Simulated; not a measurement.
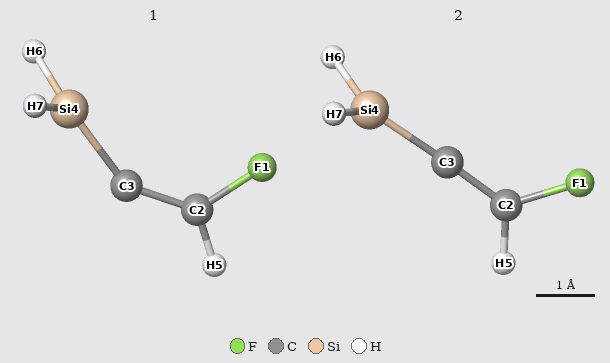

Two geometries of C2H3FSi, drawn at one scale. One is the start of a relaxation, the other its converged end. The picture is a ball-and-stick view, seen from a free direction.

Theory: RKS PBE0-D4/def2-TZVP. Settings: force threshold 0.005 eV/Å; at most 200 steps.

> Which one is relaxed?

Structure 2 is the relaxed one. C3 moves most after the best rigid fit: 0.52 Å. Largest moves by element: C 0.52 Å, F 0.36 Å, H 0.28 Å, Si 0.08 Å. Some distances before and after: C3–Si4 1.754 → 1.671 Å, F1–C2 1.377 → 1.342 Å, Si4–H6 1.458 → 1.475 Å, C2–H5 1.083 → 1.087 Å. Among the angles between lasting bonds that change: C2–C3–Si4 145.0° → 177.9°, H6–Si4–H7 110.4° → 115.9°, C3–Si4–H6 124.0° → 122.0°. The energy falls by 6.96 kcal/mol in 9 accepted moves (10 points after the start). Largest force component: 2 eV/Å at the start, 0.0013 eV/Å at the end. The line search rejected the trial step at point 8 of the run, counted from 0.

Run time: the PBE0-D4/def2-TZVP relaxation behind this (7 atoms in its input) took 22 s on 2 threads of AMD EPYC 7R13. Command: `dft run in.yaml --threads 2 --pin off --events-out ev --progress --plain --max-ram 4352MiB`. The host was shared with other jobs. The program was a development build.
